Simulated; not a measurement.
# CaO in YN: predicting the transmission of holes through a thicker layer

**Method.** Plane waves with PAW datasets, r2SCAN. A layer of CaO (rock salt 001) is set into YN (rock salt 001), which serves as both leads, on a net of side 3.415 Å (strains of −1.6 and 0.0 % against typed lattice constants near PBE's; against this functional's own they differ, even in sign), with spacings from relaxations of each crystal; the joins are as laid, not relaxed. T is the transmission of one spin for holes 0.15 eV into the lead's valence band (from the first grid energy with a channel), at the zone centre across the current, summed over the channels open there; d is the cell's length less the lead's stretch. The valence offset, layer less lead, is −1.99 eV between the band edges, whatever their valley.

The runs shown:

```
stack (planes)  d (Å)        T
  YN 8 / CaO 1   2.43     1.54
  YN 8 / CaO 2   4.82    0.102
  YN 8 / CaO 4   9.59  1.91e−3
```

Q: A further stack, YN 8 / CaO 5, has d = 11.98 Å. Fit T ∝ exp(−βd) to the rows shown and predict its T.

Working: Take y = ln T: 0.43, −2.29 and −6.26. The means are d = 5.61 Å and y = −2.70; Σ(Δd Δy) = −24.45 and Σ(Δd)² = 26.58, so the slope is −0.920 Å⁻¹ (β = 0.920 Å⁻¹). At d = 11.98 Å, y = −2.70 − 0.920 × 6.37 = −8.56, or T = 1.91e−4.

What the calculation gave: The run gave T = 3.94e−4. The prediction is 0.486 times that, too low by a factor of 2.1. Step by step the slopes are 1.14, 0.83 and 0.66 Å⁻¹, falling with thickness. How much of this is a real bend and how much error of the rows wasn't traced.

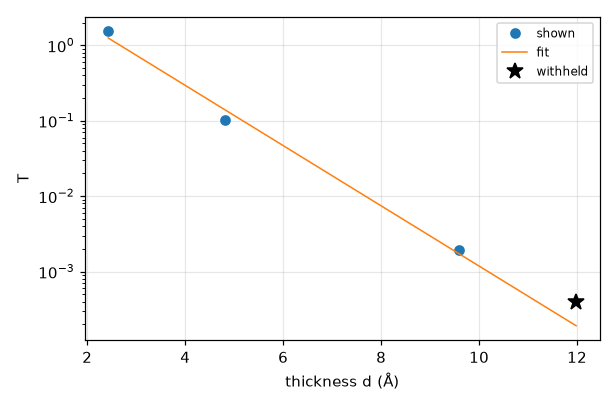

Fit and withheld run.

**Limits.** The energy is tied to a grid of 0.05 eV, and to each cell's own Fermi level, so its depth in the band drifts by up to a step between stacks, which bends ln T. Semilocal functionals make gaps too small, often by an eV or more, which enters masses, offsets and β. No spin-orbit coupling. Series are chosen for lead steps under 40 meV (30 for wells), a barrier that blocks and a steady trend in the rows shown; the data set holds 236 series of this kind, and not all pass.

Wall times in the study that this comes from, which may hold more runs than are used here (r2SCAN), all on 4 threads of Arm Neoverse V2, shared host:

| run | formula | atoms | k-mesh | cutoff | runs | wall time |
| --- | --- | --- | --- | --- | --- | --- |
| cell relaxation | CaO | 4 | 8×8×6 | 500 eV | 1 | 6.8 s |
| SCF and bands | CaO | 4 | 8×8×6 | 500 eV | 1 | 4.4 s |
| cell relaxation | YN | 4 | 8×8×6 | 500 eV | 1 | 9.6 s |
| SCF and bands | YN | 4 | 8×8×6 | 500 eV | 1 | 4.7 s |
| SCF and transmission | CaY8N8O | 18 | 8×8×1 | 500 eV | 1 | 30 s |
| SCF and transmission | CaY4N4O | 20 | 8×8×1 | 500 eV | 1 | 28 s |
| SCF and transmission | CaY2N2O | 24 | 8×8×1 | 500 eV | 1 | 38 s |
| SCF, transmission and DOS | Ca5Y8N8O5 | 26 | 8×8×1 | 500 eV | 2 | 48 to 60 s each |
| align-bands (post-processing) | Ca5Y8N8O5 | 26 | – | – | 1 | 0.08 s |
| relaxation of atoms | Ca5Y8N8O5 | 26 | 8×8×1 | 500 eV | 1 | 1.8 min |

[Logs are printed without paths, hosts, clocks, repeated set-up lines and the standing remarks that a program may print on its own settings, such as how far it seeks lower states.]
